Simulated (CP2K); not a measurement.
**Core excitations of 2-carboxypyridine**

Aim: the absorption lines of gas-phase 2-carboxypyridine (C K edge), atom by atom, and how they depend on functional, basis and the core-level correction.

Main program and level: CP2K 2026.2; linear-response TDDFT with core-valence separation, all-electron GAPW.

## 1. Set-up

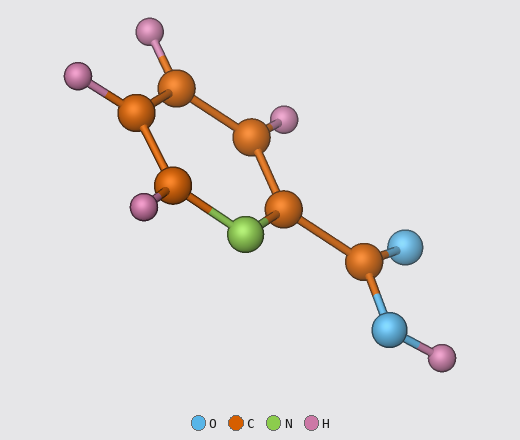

Start, viewed from a free direction; oxygen blue, carbon orange, nitrogen green, hydrogen pink.

Bond lengths: O1–C2 1.220 Å, C2–O3 1.348 Å, C2–C4 1.493 Å, C4–C5 1.392 Å, C5–C6 1.392 Å, C6–C7 1.391 Å, C7–C8 1.386 Å, C4–N9 1.359 Å, C8–N9 1.350 Å, O3–H10 0.977 Å, C5–H11 1.085 Å, C6–H12 1.087 Å, C7–H13 1.085 Å, C8–H14 1.087 Å. Angles: O1–C2–O3 120.9°, O1–C2–C4 125.5°, O3–C2–C4 113.6°, C2–O3–H10 104.8°, C2–C4–C5 118.5°, C2–C4–N9 118.2°, C5–C4–N9 123.3°, C4–C5–C6 118.4°, C4–C5–H11 120.9°, C6–C5–H11 120.7°, C5–C6–C7 119.3°, C5–C6–H12 120.3°, C7–C6–H12 120.4°, C6–C7–C8 118.4°.

## 2. Geometry

The start structure is a rough guess, built from the bonding pattern.

File run.inp:

```
&GLOBAL
  PROJECT mol
  RUN_TYPE GEO_OPT
  PRINT_LEVEL LOW
  PREFERRED_DIAG_LIBRARY SCALAPACK
&END GLOBAL
&MOTION
  &GEO_OPT
    OPTIMIZER BFGS
    MAX_ITER 60
    MAX_FORCE 6.0E-4
    MAX_DR 6.0E-3
    RMS_DR 3.0E-3
  &END GEO_OPT
&END MOTION
&FORCE_EVAL
  &DFT
    BASIS_SET_FILE_NAME BASIS_MOLOPT_UZH
    POTENTIAL_FILE_NAME POTENTIAL_UZH
    CHARGE 0
    &MGRID
      CUTOFF 320
      REL_CUTOFF 40
    &END MGRID
    &SCF
      EPS_SCF 1.0E-6
      MAX_SCF 60
    &END SCF
    &XC
      &XC_FUNCTIONAL PBE
      &END XC_FUNCTIONAL
    &END XC
  &END DFT
  &SUBSYS
    &CELL
      ABC 14 14 14
      PERIODIC XYZ
    &END CELL
    &TOPOLOGY
      &CENTER_COORDINATES
      &END CENTER_COORDINATES
    &END TOPOLOGY
    &COORD
      O     2.750000    0.668000    0.833900
      C     2.090000   -0.042400    0.093300
      O     2.686900   -0.923400   -0.733700
      C     0.600000   -0.044800   -0.005300
      C    -0.121000    0.827100    0.804800
      C    -1.510000    0.822200    0.710400
      C    -2.128300   -0.046400   -0.183000
      C    -1.331100   -0.880500   -0.951100
      N     0.016700   -0.901700   -0.884800
      H     3.643500   -0.814800   -0.565300
      H     0.385900    1.495200    1.494000
      H    -2.104000    1.490200    1.328300
      H    -3.208500   -0.073500   -0.279300
      H    -1.770100   -1.575300   -1.662100
    &END COORD
    &KIND O
      BASIS_SET TZV2P-MOLOPT-PBE-GTH-q6
      POTENTIAL GTH-PBE-q6
    &END KIND
    &KIND C
      BASIS_SET TZV2P-MOLOPT-PBE-GTH-q4
      POTENTIAL GTH-PBE-q4
    &END KIND
    &KIND N
      BASIS_SET TZV2P-MOLOPT-PBE-GTH-q5
      POTENTIAL GTH-PBE-q5
    &END KIND
    &KIND H
      BASIS_SET TZV2P-MOLOPT-PBE-GTH-q1
      POTENTIAL GTH-PBE-q1
    &END KIND
  &END SUBSYS
&END FORCE_EVAL
```

The run is started by

```
$ OMP_NUM_THREADS=2 cp2k.psmp -i run.inp -o run.out
```

Numbers of over 12 decimals in the logs are rounded to 6 here.

The log of the run:

```text
 [... set-up and first SCF ...]
    19 DIIS/Diag.  0.13E-05    1.9     0.00000079       -79.0923959350 -5.53E-12
  *** SCF run converged in    19 steps ***
  Electronic density on regular grids:        -45.9999999941        0.0000000059
  Core density on regular grids:               45.9999999973       -0.0000000027
  Total charge density on r-space grids:        0.0000000032
  Total charge density g-space grids:           0.0000000032
  Overlap energy of the core charge distribution:               2.93927e-06
[...]
Total charge density on r-space grids:        0.0000000403
  Total charge density g-space grids:           0.0000000403
  Overlap energy of the core charge distribution:               2.59411e-06
  Self energy of the core charge distribution:               -194.952663
  Core Hamiltonian energy:                                     58.368933
  Hartree energy:                                              79.188477
  Exchange-correlation energy:                                -21.698606
  Total energy:                                               -79.093856
 ENERGY| Total FORCE_EVAL ( QS ) energy [hartree]            -79.093856
```

Wall time 5.9 min (2 threads of Arm Neoverse V1, shared host); peak memory 1.6 GiB; 10 min of CPU time.

The optimisation converged. Bond lengths (Å): O1–C2 1.226, C2–O3 1.363, C2–C4 1.501, C4–C5 1.401, C4–N9 1.347, C5–C6 1.395, C6–C7 1.396, C7–C8 1.401, C8–N9 1.340, O–H 0.980, C–H 1.089 to 1.093.

## 3. C K edge, PBEh(45%), aug-cc-pVDZ

One atom of each bonding pattern is excited: C2 (bonded to C and 2 O), C4 (bonded to 2 C and N), C5 (bonded to 2 C and H), C6 (bonded to 2 C and H), C7 (bonded to 2 C and H) and C8 (bonded to C, N and H).

File run.inp:

```
&GLOBAL
  PROJECT mol
  RUN_TYPE ENERGY
  PRINT_LEVEL LOW
  PREFERRED_DIAG_LIBRARY SCALAPACK
&END GLOBAL
&FORCE_EVAL
  &DFT
    BASIS_SET_FILE_NAME EMSL_BASIS_SETS
    POTENTIAL_FILE_NAME POTENTIAL
    AUTO_BASIS RI_XAS MEDIUM
    CHARGE 0
    &MGRID
      CUTOFF 300
      REL_CUTOFF 50
      NGRIDS 5
    &END MGRID
    &QS
      METHOD GAPW
    &END QS
    &POISSON
      PERIODIC NONE
      PSOLVER WAVELET
    &END POISSON
    &SCF
      SCF_GUESS ATOMIC
      EPS_SCF 1.0E-07
      MAX_SCF 60
    &END SCF
    &XC
      &XC_FUNCTIONAL
        &HYB_GGA_XC_PBEH
          _BETA 0.45
        &END HYB_GGA_XC_PBEH
      &END XC_FUNCTIONAL
      &HF
        FRACTION 0.45
        &MEMORY
          MAX_MEMORY 4800
        &END MEMORY
      &END HF
    &END XC
    &XAS_TDP
      &DONOR_STATES
        DEFINE_EXCITED BY_INDEX
        ATOM_LIST 2 4 5 6 7 8
        STATE_TYPES 1s 1s 1s 1s 1s 1s
        N_SEARCH 9
        LOCALIZE
      &END DONOR_STATES
      TAMM_DANCOFF T
      N_EXCITED 30
      GRID C 150 200
      &KERNEL
        RI_REGION 3
        &XC_FUNCTIONAL
          &HYB_GGA_XC_PBEH
            _BETA 0.45
          &END HYB_GGA_XC_PBEH
        &END XC_FUNCTIONAL
        &EXACT_EXCHANGE
          FRACTION 0.45
        &END EXACT_EXCHANGE
      &END KERNEL
    &END XAS_TDP
    &LOCALIZE
    &END LOCALIZE
  &END DFT
  &SUBSYS
    &CELL
      ABC 15 15 15
      PERIODIC NONE
    &END CELL
    &TOPOLOGY
      &CENTER_COORDINATES
      &END CENTER_COORDINATES
    &END TOPOLOGY
    &COORD
      O     2.740809    0.654478    0.871037
      C     2.093809   -0.043647    0.097798
      O     2.670839   -0.912777   -0.780058
      C     0.595981   -0.044341    0.000879
      C    -0.127610    0.837106    0.814565
      C    -1.518898    0.835234    0.719746
      C    -2.126691   -0.043488   -0.178225
      C    -1.312822   -0.887240   -0.944489
      N     0.025293   -0.901264   -0.868027
      H     3.633563   -0.829747   -0.618127
      H     0.409192    1.496526    1.494475
      H    -2.117247    1.506560    1.335276
      H    -3.210071   -0.079621   -0.288292
      H    -1.756148   -1.587779   -1.656559
    &END COORD
    &KIND O
      BASIS_SET aug-cc-pVDZ
      POTENTIAL ALL
    &END KIND
    &KIND C
      BASIS_SET aug-cc-pVDZ
      POTENTIAL ALL
    &END KIND
    &KIND N
      BASIS_SET aug-cc-pVDZ
      POTENTIAL ALL
    &END KIND
    &KIND H
      BASIS_SET aug-cc-pVDZ
      POTENTIAL ALL
    &END KIND
  &END SUBSYS
&END FORCE_EVAL
```

The log of the run:

```text
[banner, memory and clock lines left out]
 [... set-up lines ...]
 [... banner ...]
 TOTAL NUMBERS AND MAXIMUM NUMBERS
  Total number of            - Atomic kinds:                                   4
                             - Atoms:                                         14
                             - Shell sets:                                    97
                             - Shells:                                       106
                             - Primitive Cartesian functions:                188
                             - Cartesian basis functions:                    270
                             - Spherical basis functions:                    252
  Maximum angular momentum of the orbital basis functions:                     2
 SCF PARAMETERS         Density guess:                                    ATOMIC
                        max_scf:                                              60
                        max_scf_history:                                       0
                        max_diis:                                              4
                        eps_scf:                                        1.00E-07
                        eps_scf_history:                                0.00E+00
                        eps_diis:                                       1.00E-01
                        eps_eigval:                                     1.00E-05
                        level_shift [a.u.]:                             0.000000
                        Mixing method:                           DIRECT_P_MIXING
                        No outer SCF
 Extrapolation method: initial_guess
 Number of electrons:                                                         64
 Number of occupied orbitals:                                                 32
 Number of molecular orbitals:                                                32
 Number of orbital functions:                                                252
 Number of independent orbital functions:                                    252
 SCF WAVEFUNCTION OPTIMIZATION
  Step     Update method      Time    Convergence         Total energy    Change
     1 P_Mix/Diag. 0.40E+00   38.3     3.17649565      -439.0714324790 -4.39E+02
     2 P_Mix/Diag. 0.40E+00    6.3     1.98297468      -437.7118230739  1.36E+00
     3 P_Mix/Diag. 0.40E+00    6.3     1.25668043      -437.0892494308  6.23E-01
     4 P_Mix/Diag. 0.40E+00    6.2     0.78713880      -436.7889679971  3.00E-01
     5 P_Mix/Diag. 0.40E+00    6.2     0.48960438      -436.6360489318  1.53E-01
     6 P_Mix/Diag. 0.40E+00    6.2     0.30300569      -436.5544263137  8.16E-02
     7 P_Mix/Diag. 0.40E+00    6.3     0.18663172      -436.5092303271  4.52E-02
     8 P_Mix/Diag. 0.40E+00    6.3     0.11441777      -436.4835290788  2.57E-02
     9 P_Mix/Diag. 0.40E+00    6.3     0.06981640      -436.4686430109  1.49E-02
    10 DIIS/Diag.  0.83E-03    6.4     0.04203363      -436.4599149213  8.73E-03
    11 DIIS/Diag.  0.82E-04    6.4     0.00021108      -436.4471452898  1.28E-02
    12 DIIS/Diag.  0.20E-04    6.4     0.00011007      -436.4471453112 -2.14E-08
    13 DIIS/Diag.  0.11E-04    6.4     0.00005105      -436.4471453123 -1.14E-09
    14 DIIS/Diag.  0.47E-05    6.3     0.00001491      -436.4471453127 -3.21E-10
    15 DIIS/Diag.  0.28E-05    6.3     0.00000457      -436.4471453127 -3.09E-11
    16 DIIS/Diag.  0.12E-05    6.3     0.00000115      -436.4471453127 -1.03E-11
    17 DIIS/Diag.  0.40E-06    6.3     0.00000024      -436.4471453127 -1.53E-12
    18 DIIS/Diag.  0.12E-06    6.3     0.00000017      -436.4471453127 -5.68E-14
    19 DIIS/Diag.  0.58E-07    6.4     0.00000015      -436.4471453127 -2.84E-13
    20 DIIS/Diag.  0.30E-07    6.3     0.00000004      -436.4471453127  7.96E-13
  *** SCF run converged in    20 steps ***
  Electronic density on regular grids:        -47.2723571340       16.7276428660
  Core density on regular grids:               64.0000000000       -0.0000000000
  Hard and soft densities (Lebedev):         -341.4063185596     -324.6786748656
  Total Rho_soft + Rho1_hard - Rho1_soft      -64.0000008279
  Total charge density (r-space):              -0.0000008279
  Total Rho_soft + Rho0_soft (g-space):        -0.0000009261
  Overlap energy of the core charge distribution:               1.02876e-05
  Self energy of the core charge distribution:               -375.348667
  Core Hamiltonian energy:                                    -62.210788
  Hartree energy:                                             133.058756
  Exchange-correlation energy:                                -13.294701
  Hartree-Fock Exchange energy:                               -25.142053
  GAPW| Exc from hard and soft atomic rho1:                   -19.536306
  GAPW| local Eh = 1 center integrals:                        -73.973397
  Total energy:                                              -436.447145
  !===========================================================================!
  !                              XAS TDP                                      !
  !    Starting TDDFPT driven X-rays absorption spectroscopy calculations     !
  !===========================================================================!
  # Create and initialize the XAS_TDP environment
 LOCALIZE| The spread relative to a set of orbitals is computed
[...]
# Diagonalize localized MOs wrt the KS matrix in the subspace of each excited
    atom for better donor state identification.
  # Assign the relevant subset of the    9  lowest energy MOs to excited atoms
                    Associated    Associated        Distance to   MO spread (Ang^2)
  Spin  MO index    atom index     atom kind    MO center (Ang)   -w_i ln(|z_ij|^2)
     1         4             2             C          9.903E-05           2.755E-02
     1         5             4             C          4.654E-05           2.757E-02
     1         6             8             C          6.735E-05           2.757E-02
     1         7             6             C          6.428E-06           2.757E-02
     1         8             7             C          8.105E-06           2.757E-02
     1         9             5             C          2.191E-05           2.757E-02
  # Integrating the xc kernel on the atomic grids ...
      Excited atom, natoms in RI_REGION:
                 2                    8
                 4                   10
                 5                   10
                 6                    9
                 7                    9
                 8                    8
  # Computing the RI 3-center Coulomb integrals ...
  # Computing the RI 3-center Exchange integrals for batch    1(/   3) of 2 atoms of kind: C
  # Start of calculations for donor state of type 1s for atom   6 of kind C
    The following localized MO(s) have been associated with the donor state(s)
    based on the overlap with the components of a minimal STO basis:
                                             Spin   MO index     overlap(sum)
                                                1          7          0.97723
    The next best overlap for spin 1 is 0.00000 for MO with index    1
    Mulliken population analysis retricted to the associated MO(s) yields:
                                                  Spin  MO index     charge
                                                     1         7      0.976
    Calculations done:
    First singlet XAS excitation energy (eV):                281.171676
  # Start of calculations for donor state of type 1s for atom   8 of kind C
    The following localized MO(s) have been associated with the donor state(s)
    based on the overlap with the components of a minimal STO basis:
                                             Spin   MO index     overlap(sum)
                                                1          6          0.98587
    The next best overlap for spin 1 is 0.00000 for MO with index    1
    Mulliken population analysis retricted to the associated MO(s) yields:
                                                  Spin  MO index     charge
                                                     1         6      0.985
    Calculations done:
    First singlet XAS excitation energy (eV):                281.742410
  # Computing the RI 3-center Exchange integrals for batch    2(/   3) of 2 atoms of kind: C
  # Start of calculations for donor state of type 1s for atom   5 of kind C
    The following localized MO(s) have been associated with the donor state(s)
    based on the overlap with the components of a minimal STO basis:
                                             Spin   MO index     overlap(sum)
                                                1          9          0.97774
    The next best overlap for spin 1 is 0.00000 for MO with index    1
    Mulliken population analysis retricted to the associated MO(s) yields:
                                                  Spin  MO index     charge
                                                     1         9      0.976
    Calculations done:
    First singlet XAS excitation energy (eV):                281.037944
  # Start of calculations for donor state of type 1s for atom   7 of kind C
    The following localized MO(s) have been associated with the donor state(s)
    based on the overlap with the components of a minimal STO basis:
                                             Spin   MO index     overlap(sum)
                                                1          8          0.97972
    The next best overlap for spin 1 is 0.00000 for MO with index    1
    Mulliken population analysis retricted to the associated MO(s) yields:
                                                  Spin  MO index     charge
                                                     1         8      0.978
    Calculations done:
    First singlet XAS excitation energy (eV):                281.070685
  # Computing the RI 3-center Exchange integrals for batch    3(/   3) of 2 atoms of kind: C
  # Start of calculations for donor state of type 1s for atom   2 of kind C
    The following localized MO(s) have been associated with the donor state(s)
    based on the overlap with the components of a minimal STO basis:
                                             Spin   MO index     overlap(sum)
                                                1          4          0.99499
    The next best overlap for spin 1 is 0.00000 for MO with index    1
    Mulliken population analysis retricted to the associated MO(s) yields:
                                                  Spin  MO index     charge
                                                     1         4      0.995
    Calculations done:
    First singlet XAS excitation energy (eV):                283.218761
  # Start of calculations for donor state of type 1s for atom   4 of kind C
    The following localized MO(s) have been associated with the donor state(s)
    based on the overlap with the components of a minimal STO basis:
                                             Spin   MO index     overlap(sum)
                                                1          5          0.97998
    The next best overlap for spin 1 is 0.00000 for MO with index    1
    Mulliken population analysis retricted to the associated MO(s) yields:
                                                  Spin  MO index     charge
                                                     1         5      0.979
    Calculations done:
    First singlet XAS excitation energy (eV):                281.672758
  !===========================================================================!
  !     End of TDDFPT driven X-rays absorption spectroscopy calculations      !
  !===========================================================================!
 ENERGY| Total FORCE_EVAL ( QS ) energy [hartree]           -436.447145
```

Wall time 3.2 min (2 threads); peak memory 3.7 GiB.

252 basis functions. The leading line of an atom is its first one with 35 % of the strongest within 2.5 eV of its lowest line over the strength cut. The first lines with a strength over 0.0015, states within 0.01 eV together:

| atom | energy (eV) | states | strength, one atom |
| --- | --- | --- | --- |
| C2 (bonded to C and 2 O) | 283.22 | 1 | 0.0659 |
|  | 287.42 | 1 | 0.0043 |
|  | 287.89 | 1 | 0.0125 |
|  | 288.22 | 1 | 0.0024 |
|  | 290.03 | 1 | 0.0089 |
|  | 290.53 | 1 | 0.0113 |
|  | 290.71 | 1 | 0.0017 |
| C4 (bonded to 2 C and N) | 281.67 | 1 | 0.0416 |
|  | 285.77 | 1 | 0.0176 |
|  | 286.16 | 1 | 0.0027 |
|  | 286.74 | 1 | 0.0026 |
|  | 287.58 | 1 | 0.0017 |
|  | 288.34 | 1 | 0.0092 |
|  | 288.43 | 1 | 0.0033 |
| C5 (bonded to 2 C and H) | 281.04 | 1 | 0.0514 |
|  | 282.61 | 1 | 0.0015 |
|  | 284.92 | 1 | 0.0079 |
|  | 285.84 | 1 | 0.0043 |
|  | 286.47 | 1 | 0.0028 |
|  | 286.49 | 1 | 0.0024 |
|  | 287.41 | 1 | 0.0055 |
| C6 (bonded to 2 C and H) | 281.17 | 1 | 0.0534 |
|  | 284.80 | 1 | 0.0122 |
|  | 286.00 | 1 | 0.0019 |
|  | 286.17 | 1 | 0.0020 |
|  | 286.36 | 1 | 0.0069 |
|  | 287.58 | 1 | 0.0038 |
|  | 288.80 | 1 | 0.0022 |
| C7 (bonded to 2 C and H) | 281.07 | 1 | 0.0491 |
|  | 284.59 | 1 | 0.0124 |
|  | 285.80 | 1 | 0.0016 |
|  | 285.91 | 1 | 0.0106 |
|  | 285.98 | 1 | 0.0022 |
|  | 286.49 | 1 | 0.0016 |
|  | 287.30 | 1 | 0.0048 |
| C8 (bonded to C, N and H) | 281.74 | 1 | 0.0560 |
|  | 285.41 | 1 | 0.0113 |
|  | 286.38 | 1 | 0.0037 |
|  | 286.75 | 1 | 0.0061 |
|  | 287.04 | 1 | 0.0016 |
|  | 287.10 | 1 | 0.0019 |
|  | 288.04 | 1 | 0.0031 |

On this uncorrected scale the thresholds (GW2X ionisation energy less its shift, from the run below) lie at C2 290.0, C4 287.7, C5 286.8, C6 287.0, C7 286.9 and C8 287.4 eV; lines above them are discretised continuum.

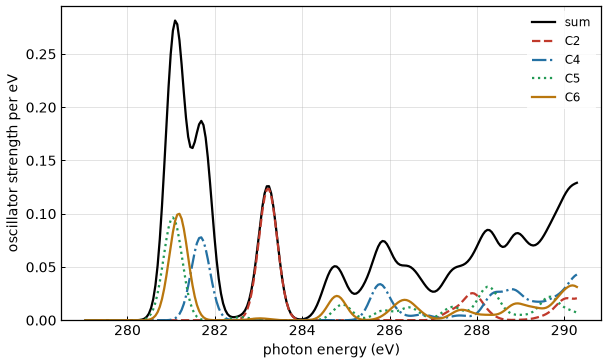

The C K spectrum of all atoms, Gaussian full width 0.5 eV.

(Continued in part 2 of 2.)

[Banner, clock and machine lines of the logs are left out without a mark of their own.]

[Logs are printed without paths, hosts, clocks, repeated set-up lines and the standing remarks that a program may print on its own settings, such as how far it seeks lower states.]

[Hosts, paths, dates, database ids (printed as entryN), source tags and the programs' standing remarks are cut or masked in the printed files.]
